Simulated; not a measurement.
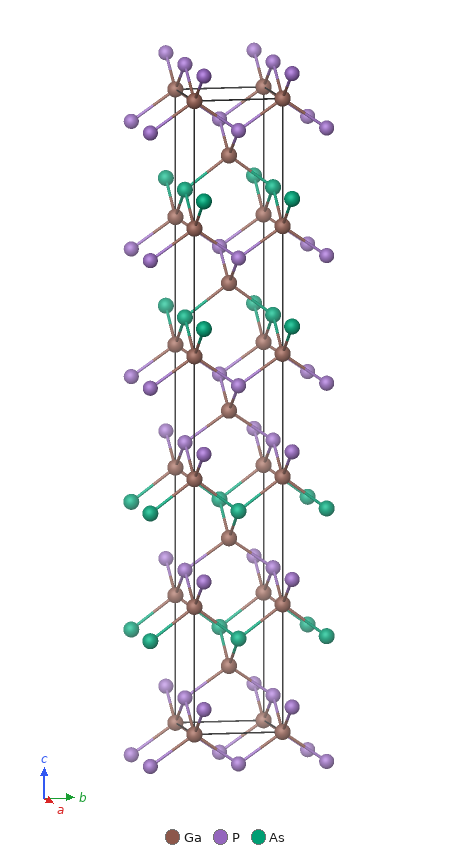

Ball-and-stick drawing of the structure, looking slightly off an axis. One conventional unit cell is framed, with atoms on its boundary repeated. A few atoms beyond the faces are included.

Ga$_{5}$As$_{2}$P$_{3}$, space group I-4m2 (No. 119), a = 3.958 Å, b = 3.958 Å, c = 28.033 Å, α = 90.00°, β = 90.00°, γ = 90.00°. Its origin is a structure type filled with these elements by a generator (whether the compound takes this form wasn't checked). Earlier steps of the study, as a rule a relaxation of our own, may have changed the cell and positions, so they can lie some per cent off the listed ones. A calculation with the program used it as input.

This one geometry was computed with an electronic-structure code (DFT, plane waves, PAW) at three levels of theory: r2SCAN, LDA and PBE.

### Which level gives the highest pressure at this volume, and what does that say about its equilibrium volume?

Highest: PBE (0.0 GPa), which points to the largest equilibrium volume. Lowest, with the smallest volume: LDA (-4.9 GPa). Levels within 0.5 GPa of each other can't be told apart.

### How does the band gap change with the level of theory?

LDA: a gap of 0.73 eV, direct; PBE: a gap of 0.94 eV, direct; r2SCAN: a gap of 1.43 eV, direct.

### Collect the results in a table.

| level | cutoff (eV) | k-mesh of the run's cell | gap (eV) | pressure (GPa) |
| --- | --- | --- | --- | --- |
| r2SCAN | 500 | 10×10×10 | 1.43 | -2.6 |
| LDA | 420 | 10×10×10 | 0.73 | -4.9 |
| PBE | 420 | 10×10×10 | 0.94 | 0.0 |

Gaps are taken on the k-mesh, the band path or extra points of each run.

Wall-clock times with 10 atoms in the input: LDA single point, 3.9 min; PBE single point, 5.6 min; r2SCAN single point, 8.6 min. They ran on 4 threads of AMD EPYC 7R43 (Zen 3). Launch command: `dft run input.yaml --threads 4 --pin off --max-ram 8192MiB --backend cpu --events-out ev --progress --plain --runs-dir out`. The times give a sense of scale, and aren't a controlled comparison. The hosts were shared, so the times are rough. The program was a development build.
